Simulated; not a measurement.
# SiC/Be2C/Hf: a contact from a semiconductor to a metal, part 3 of 5

Wanted: barrier heights, local density of states and T(E) for SiC/Be2C/Hf. The semiconductor is SiC zinc blende(111), undoped, with its far face capped by hydrogen, and the metal is Hf hcp(0001), with Be2C fluorite(111) between them (whole trilayers). After relaxation the nearest pair at the metal is Hf–Be at 2.57 Å, at a slant. The common net has a side of 3.062 Å, which strains the semiconductor by -1.1 %, the layer between by +0.0 % and the metal by -4.3 %, against typed lattice constants near PBE's. The first steps treat the bulk crystals alone.

PBE DFT, plane waves, PAW files (the session's first sound run).

So far: Starting point; Layer spacing of the electrode, 6 atoms, electrode SiC zinc blende(111); The strained electrode, 2 atoms, electrode Hf hcp(0001); Relaxation.

**4. Relaxation (continued)**

Relaxation path:

| step | energy less that of the first step (eV) | largest force component (eV/Å) |
| --- | --- | --- |
| 1 | 0.0000 | 4.3966 |
| 2 | -1.9066 | 3.3569 |
| 3 | -2.9430 | 1.5593 |
| 4 | -3.3374 | 0.5189 |
| 5 | -3.4706 | 0.2738 |
| 6 | -3.4766 | 0.3737 |
| 7 | -3.4895 | 0.0510 |
| 8 | -3.4896 | 0.0720 |
| 9 | -3.4903 | 0.0177 |

The run keeps the 6 symmetry operations that it works with, so distortions that break them were not tested.

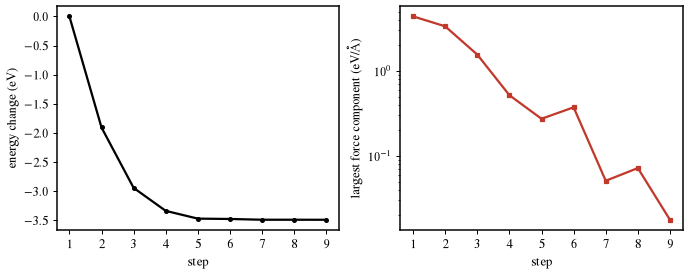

Energy and largest force along the relaxation.

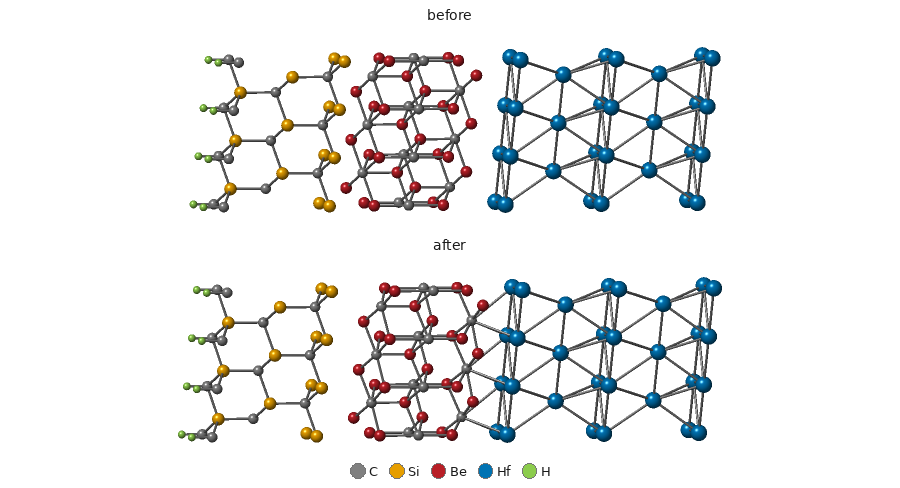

The structure before and after the relaxation, drawn at the same scale. Bonds to atoms that aren't drawn are left out.

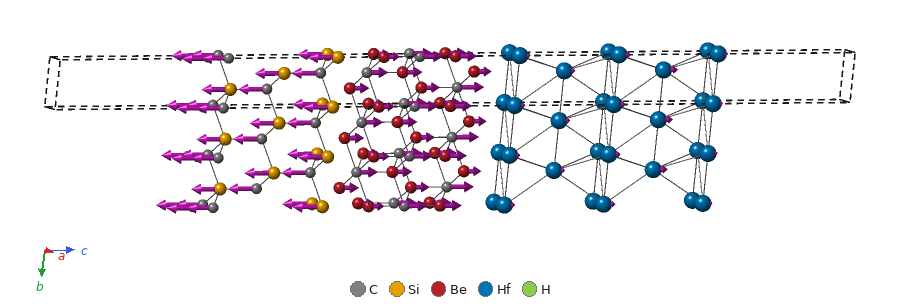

Displacements in the relaxation, exaggerated; the longest in the cell stands for 0.69 Å. Bonds to atoms that aren't drawn are left out. 1×3×1 cells are drawn. Some periodic images of atoms are drawn too.

The atoms that moved most (Å):

| atom | dx | dy | dz | length |
| --- | --- | --- | --- | --- |
| Si6 | 0.000 | 0.000 | -0.694 | 0.694 |
| C5 | 0.000 | 0.000 | -0.689 | 0.689 |
| C3 | 0.000 | 0.000 | -0.677 | 0.677 |
| Si4 | 0.000 | 0.000 | -0.675 | 0.675 |
| Si2 | 0.000 | 0.000 | -0.659 | 0.659 |
| C14 | 0.000 | 0.000 | 0.636 | 0.636 |
| H21 | 0.000 | 0.000 | -0.632 | 0.632 |
| C1 | 0.000 | 0.000 | -0.627 | 0.627 |

The relaxed structure:

```cif
data_structure
_symmetry_space_group_name_H-M 'P 1'
_symmetry_Int_Tables_number 1
_cell_length_a 3.0620
_cell_length_b 3.0620
_cell_length_c 41.6789
_cell_angle_alpha 90.000
_cell_angle_beta 90.000
_cell_angle_gamma 120.000
_cell_volume 338.42
loop_
_atom_site_label
_atom_site_type_symbol
_atom_site_fract_x
_atom_site_fract_y
_atom_site_fract_z
_atom_site_occupancy
C1 C 0.00000 0.00000 0.17691 1
Si2 Si 0.33333 0.66667 0.19142 1
C3 C 0.33333 0.66667 0.23687 1
Si4 Si 0.66667 0.33333 0.25218 1
C5 C 0.66667 0.33333 0.29771 1
Si6 Si 0.00000 0.00000 0.31290 1
Be7 Be 0.33333 0.66667 0.36750 1
C8 C 0.66667 0.33333 0.38406 1
Be9 Be 0.00000 0.00000 0.39496 1
Be10 Be 0.66667 0.33333 0.42770 1
C11 C 0.00000 0.00000 0.44532 1
Be12 Be 0.33333 0.66667 0.45686 1
Be13 Be 0.00000 0.00000 0.48898 1
C14 C 0.33333 0.66667 0.50782 1
Be15 Be 0.66667 0.33333 0.51606 1
Hf16 Hf 0.00000 0.00000 0.56093 1
Hf17 Hf 0.66667 0.33333 0.62358 1
Hf18 Hf 0.00000 0.00000 0.68658 1
Hf19 Hf 0.66667 0.33333 0.75078 1
Hf20 Hf 0.00000 0.00000 0.80995 1
H21 H 0.00000 0.00000 0.15039 1
```

This step gave:

```
free energy  : -82591.9277 eV
Fermi energy : 9.213 eV
```

The largest force component on a free atom ends at 0.018 eV/Å. At one or more of this run's solves the program warned of density in the dipole ramp over its bound, where dipole, forces and levels can be off.

**5. T(E) from the semiconductor into the metal, atomic planes in the barrier 6, gap between the electrodes 7.78 Å**

This step: PBE DFT, plane waves, PAW files; ballistic transmission by layer matching between semi-infinite leads.

System of this step: SiC/Be2C/Hf. The cell holds 33 atoms: 9 C, 7 Si, 4 Be, 12 Hf and 1 H. Its edges and angles: a = 3.062 Å, b = 3.062 Å, c = 67.576 Å, α = 90.0°, β = 90.0°, γ = 120.0°. Regions: left electrode, 14 atoms (7 C and 7 Si); barrier, 6 atoms (4 Be and 2 C); right electrode, 12 atoms (12 Hf). Vacuum lies along c.

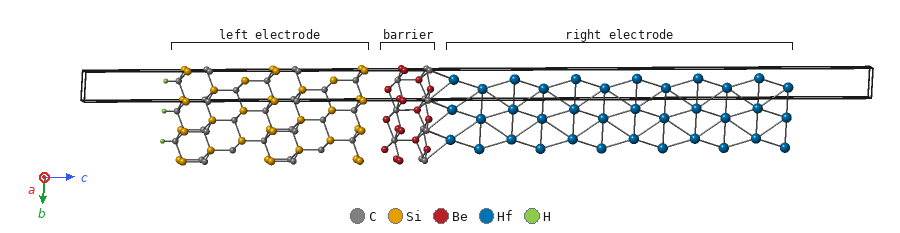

The cell of this step (carbon grey, silicon orange, beryllium red, hafnium blue, hydrogen green). Bonds to atoms that aren't drawn are left out. 1×3×1 cells are drawn. Some periodic images of atoms are drawn too.

The semiconductor is one lead and the metal the other. The lead's open channels mark its band edges against the Fermi level.

The input, input.yaml:

```yaml
crystal:
  lattice:
    - [3.062, 0.0, 0.0]
    - [-1.531, 2.6517697864, 0.0]
    - [0.0, 0.0, 67.5758790473]
  atoms:
    - { symbol: C, position: [0.66666667, 0.33333333, 0.1198652554] }
    - { symbol: Si, position: [0.0, 0.0, 0.1293431896] }
    - { symbol: C, position: [0.0, 0.0, 0.1573728415] }
    - { symbol: Si, position: [0.33333333, 0.66666667, 0.1668507757] }
    - { symbol: C, position: [0.33333333, 0.66666667, 0.1948804276] }
    - { symbol: Si, position: [0.66666667, 0.33333333, 0.2043583618] }
    - { symbol: C, position: [0.66666667, 0.33333333, 0.2323880137] }
    - { symbol: Si, position: [0.0, 0.0, 0.2418659479] }
    - { symbol: C, position: [0.0, 0.0, 0.2698955998] }
    - { symbol: Si, position: [0.33333333, 0.66666667, 0.279373534] }
    - { symbol: C, position: [0.33333333, 0.66666667, 0.3074031859] }
    - { symbol: Si, position: [0.66666667, 0.33333333, 0.3168811201] }
    - { symbol: C, position: [0.66666667, 0.33333333, 0.3449635435] }
    - { symbol: Si, position: [0.0, 0.0, 0.3543280249] }
    - { symbol: Be, position: [0.33333333, 0.66666667, 0.3880054274] }
    - { symbol: C, position: [0.66666667, 0.33333333, 0.3982210731] }
    - { symbol: Be, position: [0.0, 0.0, 0.4049414488] }
    - { symbol: Be, position: [0.66666667, 0.33333333, 0.425136924] }
    - { symbol: C, position: [0.0, 0.0, 0.4367624964] }
    - { symbol: Be, position: [0.33333333, 0.66666667, 0.4418431363] }
    - { symbol: Hf, position: [0.66666667, 0.33333333, 0.4695162467] }
    - { symbol: Hf, position: [0.33333333, 0.66666667, 0.5081580744] }
    - { symbol: Hf, position: [0.66666667, 0.33333333, 0.5470161611] }
    - { symbol: Hf, position: [0.33333333, 0.66666667, 0.5858380035] }
    - { symbol: Hf, position: [0.66666667, 0.33333333, 0.6246598458] }
    - { symbol: Hf, position: [0.33333333, 0.66666667, 0.6634816882] }
    - { symbol: Hf, position: [0.66666667, 0.33333333, 0.7023035305] }
    - { symbol: Hf, position: [0.33333333, 0.66666667, 0.7411253729] }
    - { symbol: Hf, position: [0.66666667, 0.33333333, 0.7799472152] }
    - { symbol: Hf, position: [0.33333333, 0.66666667, 0.8187690576] }
    - { symbol: Hf, position: [0.66666667, 0.33333333, 0.8575908999] }
    - { symbol: Hf, position: [0.33333333, 0.66666667, 0.8964127423] }
    - { symbol: H, position: [0.66666667, 0.33333333, 0.1035872577] }
kpoints:
  mp_grid: { grid: [12, 12, 1] }
scf:
  occupations: { method: fermi_dirac, width: 0.1 }
  max_iter: 150
hamiltonian:
  xc: pbe
efield:
  axis: 3
  dipole_correction: true
output:
  transmission:
    kmesh: [18, 18]
    e_range: [-2.5, 2.5]
    de: 0.05
    leads: [[5, 7], [26, 28]]
  dos: { projected: true, e_range: [-6, 5], de: 0.05 }
  write_potential: true
  write_density: true
  volumetric_format: npy
  elf: true
```

Run with:

```sh
dft run input.yaml --threads 4 --pin off --max-ram 10240MiB --backend cpu --events-out ev --progress --plain --runs-dir out
```

Numbers of over 12 decimals in the logs are rounded to 6 here.

Output:

```text
[...]
Crystal: 33 atoms, lattice volume = 548.697 Å³
Basis set: ecut = 420 eV, 10665 PW (Γ)
Bands: 231, of which v1, the nominal top of the filled ones, is band 193 counted from 1 (192 counted from 0)
Symmetry: 6 space group operations
[...]
k-points: 19 of 144 (time reversal used)
[...]
SCF iter   1: F=—  HF=-195753.071287 eV  |F-HF|=—  |Δ(HF+E_count)|=         —  Δρ=8.53e-3  dr2=5.24e1  ethr=1.77e-3  p=-0.132 e·Å  D=-4.36e-2 V/Å  ΔV_dip=2.95 eV  dr2_dipole=3.80e1  V_vac-E_F(+/−)=4.72/1.85 eV  ⟨swp⟩=8.2  Hψ=19816  notcnv=0  defer=48
[...]
SCF iter  16: F=-195752.741502 eV  HF=-195752.741502 eV  |F-HF|=3.45e-8  |Δ(HF+E_count)|=   3.38e-9  Δρ=7.98e-7  dr2=3.66e-8  ethr=2.60e-11  p=-0.050 e·Å  D=-1.64e-2 V/Å  ΔV_dip=1.11 eV  dr2_dipole=3.36e-10  V_vac-E_F(+/−)=4.33/3.32 eV  ⟨swp⟩=14.2  Hψ=13025  notcnv=0
[...]
SCF 1 converged in 16 iterations: F = -195752.741502 eV  dr2 = 3.66e-8
[...]
transmission: 192 of 1887 steps passed
transmission: 380 of 1887 steps passed
[...]
transmission: 1887 of 1887 steps passed
WARN: The output density's exchange-correlation potential varies sharply where the density is thin. Do not read a vacuum level from v_tot or v_xc, or from such a field of the output density. On a cell that repeats whose density bears no net charge and no dipole along the vacuum's axis use v_es (v_loc + v_h of the components); under efield.dipole_correction with no amplitude use v_es + v_field, which holds any externa [...]
SCF converged after 16 iterations
Free energy (F): -195752.741502 eV
[...]
Internal energy: -195752.259720 eV  (E = F + TS)
E sigma→0 (E₀):  -195752.500611 eV
Entropy (-TS):   -0.481783 eV (-14.599 meV/atom)
Fermi energy:    12.523052 eV
Dipole field:    D = -0.016412 V/Å  (p = -0.049766 e·Å, saw-weighted, corrected)
Work function:   Φ+ = 4.3320 eV (in doubt: plateau slope 6.2e-1 eV/Å)   Φ− = 3.3141 eV
[...]
--- Band table (eV; the first three rows and the last of 19) ---
  k-point 0: bands = [... 189 lower, 12.8986, 12.9916, 13.1255, 13.2266, 13.7494, 13.7494, 13.8572, 13.8572, ... 34 higher]
  k-point 1: bands = [... 189 lower, 12.9157, 13.0121, 13.0894, 13.1214, 13.4470, 13.5821, 13.5970, 13.6752, ... 34 higher]
  k-point 2: bands = [... 189 lower, 12.6605, 12.7308, 12.7773, 12.8409, 12.9198, 13.0346, 13.1336, 13.2720, ... 34 higher]
  k-point 18: bands = [... 189 lower, 11.3244, 11.6487, 11.6855, 12.3884, 12.4631, 12.4721, 12.5043, 12.5070, ... 34 higher]
--- Transmission ---
  basis      : 73 plane waves across, 51 finite elements along
  points     : 37, standing for a mesh of 18 x 18
  energies   : 101 from -2.500000 to 2.500000 eV about the Fermi level, 0.050000 eV apart; the leads are filled to 0.000000 eV, and channels, transmission and decay are at 0.000000 eV
  crystal 0  : C1Si1, at the sites [5, 7], period 2.5346 Å, over 17.74 Å; its Hamiltonian steps by up to 2.0 meV
    offset         : up to 0.0000 Å between an atom of the period and one for which it stands
    channels       : 0.000000e0 a spin
    conductance    : none, the energies end too early or step too widely for 300 K: set another output.transmission.e_range or a lower de, or, where they end at an eighth of basis.ecutwfc, a higher one
    slowest decay  : 0.1729 /Å at (0.5000, 0.0000)
  crystal 1  : Hf2, at the sites [26, 28], period 5.2468 Å, over 31.48 Å; its Hamiltonian steps by up to 7.0 meV
[...]
channels       : 6.296296e-1 a spin
[...]
slowest decay  : 0.0354 /Å at (0.2222, 0.0000)
  junction   : crystal 0 to crystal 1, 16.97 to 41.60 Å
    transmission   : 0.000000e0 a spin
[...]
```

The job ended after 5.6 min (4 threads of Arm Neoverse V2, shared host; peak memory 4.3 GiB; 22 min of CPU time).

In the SCF lines HF is the Harris–Foulkes energy and dr2 the Hartree energy of the density residual, in eV; the loop may stop once dr2 is under the threshold and the program's other checks hold. Hψ counts applications of the Hamiltonian.

Numbers from this step:

```
free energy                                         : -195752.7415 eV
Fermi energy                                        : 12.52 eV
level to which the leads are filled                 : 0 eV from the Fermi level
transmission at the Fermi level (a spin, zone mean) : 0
channels of the lower lead                          : 0
channels of the upper lead                          : 0.6296
potential step in the lower lead                    : 2 meV
potential step in the upper lead                    : 7 meV
```

One spin. Table of transmission, zone mean by energy, zero at the Fermi level:

| energy (eV) | transmission, zone mean |
| --- | --- |
| -2.5000 | 0.161 |
| -2.2500 | 0.0287 |
| -2.0000 | 0.0124 |
| -1.7500 | 7.7e-4 |
| -1.5000 | 0.00411 |
| -1.2500 | 0.00257 |
| -1.0000 | 0 |
| -0.7500 | 0 |
| -0.5000 | 0 |
| -0.2500 | 0 |
| 0.0000 | 0 |
| 0.2500 | 0 |
| 0.5000 | 0 |
| 0.7500 | 0.0423 |
| 1.0000 | 0.0182 |
| 1.2500 | 0.0111 |
| 1.5000 | 0.0134 |
| 1.7500 | 0.0156 |
| 2.0000 | 0.0355 |
| 2.2500 | 0.154 |
| 2.4000 | 0.234 |
| 2.5000 | 0.203 |

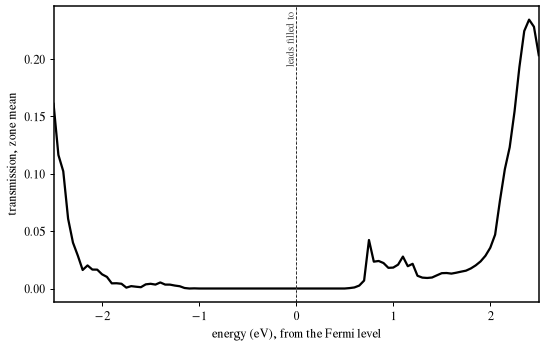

Transmission, zone mean, plotted against energy.

One spin. Open channels, zone mean against energy, zero at the Fermi level:

| energy (eV) | lower lead | upper lead |
| --- | --- | --- |
| -2.500 | 1.52 | 0.667 |
| -2.000 | 1.11 | 0.552 |
| -1.500 | 0.528 | 0.676 |
| -1.000 | 0.120 | 1.31 |
| -0.500 | 0 | 0.731 |
| 0.000 | 0 | 0.630 |
| 0.500 | 0.00926 | 1.17 |
| 1.000 | 0.120 | 1.18 |
| 1.500 | 0.213 | 0.682 |
| 2.000 | 0.361 | 0.929 |
| 2.500 | 0.602 | 1.16 |

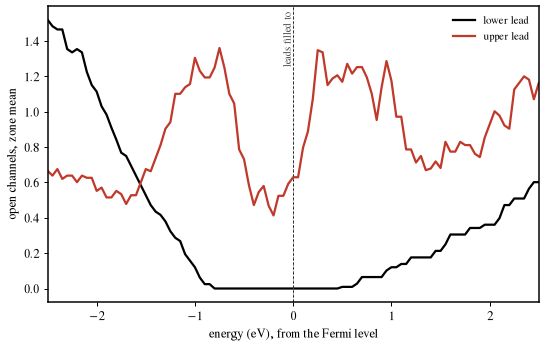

Open channels, zone mean, plotted against energy.

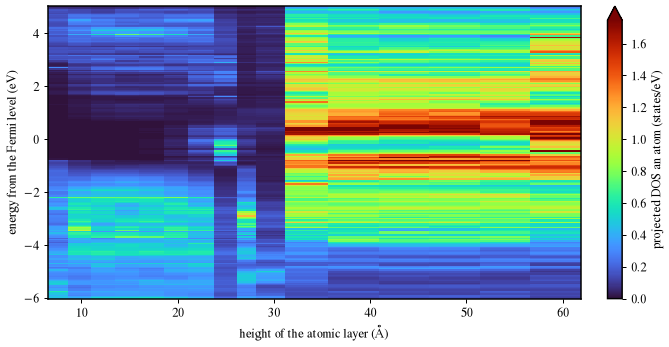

Projected DOS an atom over height of the atomic layer and energy from the Fermi level. Layers: H C Si C Si C Si C Si C Si C Si C Si Be C Be Be BeC Hf Hf Hf Hf Hf Hf Hf Hf Hf Hf Hf Hf; projections on atoms miss part of the total, and the computed bands can run out at the top of the range; a column is the mean of 2 neighbouring layers, the last of those left over.

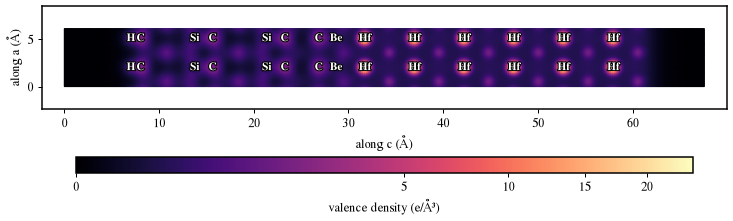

Valence density in the ca plane at fractional y = 0.333, with atoms of C and Si and Be and Hf and H within 0.2 Å of it. It is the smooth field of the valence electrons, not physical close to the nuclei. The colour scale is stretched toward low values.

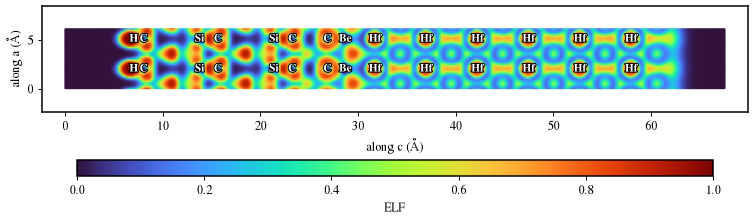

ELF in the ca plane at fractional y = 0.333, with atoms of C and Si and Be and Hf and H within 0.2 Å of it. It is the smooth field of the valence electrons, not physical close to the nuclei.

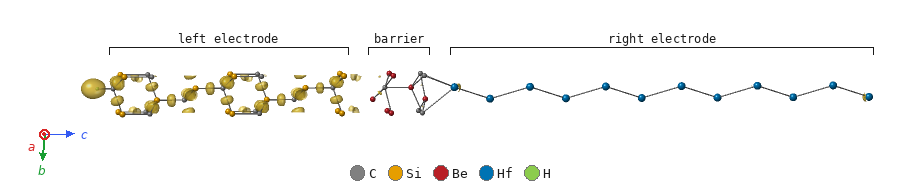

Surface of ELF = 0.85. Bonds to atoms that aren't drawn are left out. H lies hidden behind other atoms in this view.

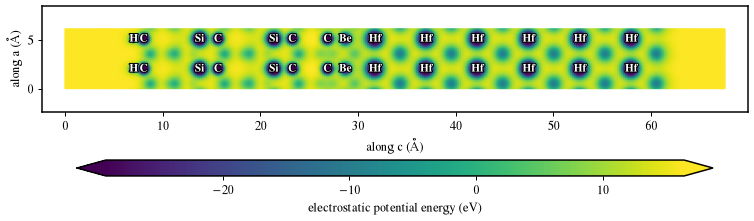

Electrostatic potential energy in the ca plane at fractional y = 0.333, with atoms of C and Si and Be and Hf and H within 0.2 Å of it. With pseudopotentials it is smooth inside the atoms' cores, unlike the true potential.

The semiconductor's channels close between -0.85 and +0.50 eV. In the worse lead the potential repeats within 7 meV, which the program lets pass. At one or more of this run's solves the program warned of density in the dipole ramp over its bound, where dipole, forces and levels can be off.

(Part 3 of 5 ends here.)

[Logs are printed without paths, hosts, clocks, repeated set-up lines and the standing remarks that a program may print on its own settings, such as how far it seeks lower states.]

[Hosts, paths, dates, database ids (printed as entryN), source tags and the programs' standing remarks are cut or masked in the printed files.]
